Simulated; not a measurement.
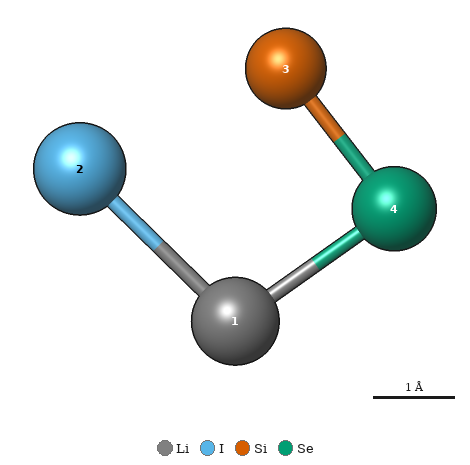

Fig. 1: The structure (ball-and-stick view, seen on its broad side; atoms are numbered from 1 in the order of the input). Sticks mark near contacts. Bond lengths as drawn: I–Li 2.70 Å, Li–Se 2.41 Å and Se–Si 2.20 Å.

# Single-point calculation, with input and output: LiSiSeI

System: LiSiSeI.
Method: B3LYP/def2-SVP, RKS, dispersion D3(BJ), core potentials def2-SVP.

The geometry comes from this level: GFN2-xTB.

**Input file**
```yaml
crystal:
  periodic: [false, false, false]
  atoms:
    - {symbol: Li, position_ang: [-1.497070, -0.599580, -0.046520]}
    - {symbol: I, position_ang: [0.460730, -0.827420, -1.890730]}
    - {symbol: Si, position_ang: [1.396120, 0.710330, 0.308930]}
    - {symbol: Se, position_ang: [-0.359790, 0.716670, 1.628310]}
basis:
  gaussian: {orbitals: def2-SVP}
hamiltonian: {xc: {name: B3LYP}, dispersion: d3bj}
```

Launch command:
```bash
dft run molecule.yaml --threads 1 --pin off --max-ram 2610MiB --events-out events.jsonl --progress --plain --runs-dir runs
```

**The program's output**
```
Functional definition: B3LYP
  name "B3LYP"
  parameter a0 = 0.2
  parameter ax = 0.72
  parameter ac = 0.81
  exchange = (1 - a0 - ax)*slater_x + ax*b88_x + a0*exact_x
  correlation = (1 - ac)*vwn_rpa_c + ac*lyp_c
937 factors; integrals over basis functions are off by at most 9.6e-4 eV
mean field evaluation 1: about -81528.1170 eV, gradient 1.8e1 eV
mean field evaluation 2: about -81523.2440 eV, gradient 4.2e1 eV
mean field evaluation 4: about -81529.4483 eV, gradient 1.9e0 eV
mean field evaluation 8: about -81529.4735 eV, gradient 1.8e-1 eV
mean field evaluation 16: about -81529.4736 eV, gradient 8.1e-5 eV
mean field -81529.47363524 eV, -2996.1528934331 hartree, gradient 8.1e-5 eV, S^2 0.000000; 0 other end points of the search recorded, 0 dependent functions left out
reference -81529.47390457 eV, -2996.1529033306 hartree; 38, 38 occupied and 47, 47 virtual orbitals, 937 factors
Total energy: -81529.87502731 eV, -2996.1676443194 hartree
```

**Summary**

| quantity | value |
| --- | --- |
| outcome | converged |
| total energy | −2996.167644 hartree |
| SCF energy | −2996.152903 hartree |
| dispersion energy | −0.014741 hartree |
| basis functions | 85 |
| SCF solution under orbital rotations | stable |
| hardware | 1 thread of Intel Xeon @ 2.70GHz, 189 GiB of memory available, shared host |
| wall time | 4.5 s |
| peak memory | 0.2 GiB |
